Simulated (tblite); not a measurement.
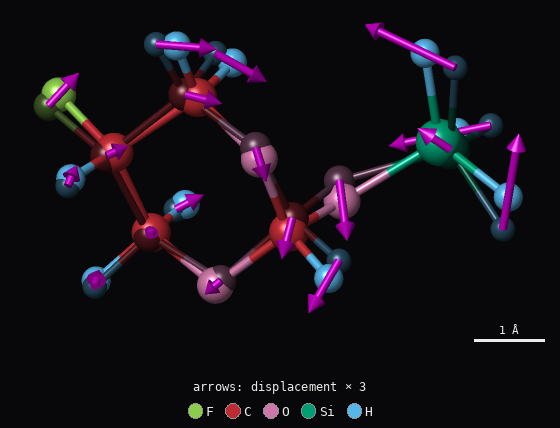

This is a relaxation of C₄H₉FO₃Si. The starting structure is drawn faded, the final one solid; purple arrows show the displacements, 3 times their true length. The two geometries are superimposed by the best rigid fit.

The picture is a ball-and-stick view, seen at a tilt.

All numbers below come from tblite, GFN2-xTB geometry optimisation, gas phase. 

**Which element moves most?**

Hydrogen: up to 0.51 Å, against 0.32 Å for oxygen.

**Describe the change and its energy.**

After 124 geometry steps the energy has fallen by 30.7 kJ/mol. The atom that moves furthest after the best rigid fit is an H atom (0.51 Å). Largest moves by element: H 0.51 Å, O 0.32 Å, F 0.22 Å, C 0.21 Å, Si 0.19 Å. Some distances before and after: C–O 1.418 → 1.369 Å, C–O 1.431 → 1.392 Å, H–Si 1.487 → 1.454 Å, O–Si 1.665 → 1.634 Å. Among the angles between lasting bonds that change: O–Si–H 109.3° → 97.4°, C–O–Si 117.7° → 126.3°, H–Si–H 109.5° → 115.2°. Among other motions, torsion angles change about C–O by about 25°.

Timing: the GFN2-xTB geometry optimisation behind this (18 atoms in its input) needed 1.5 s of wall time on one thread of Arm Neoverse N1, with a peak memory of 0.18 GiB. The host was shared with other jobs, which can slow a run.
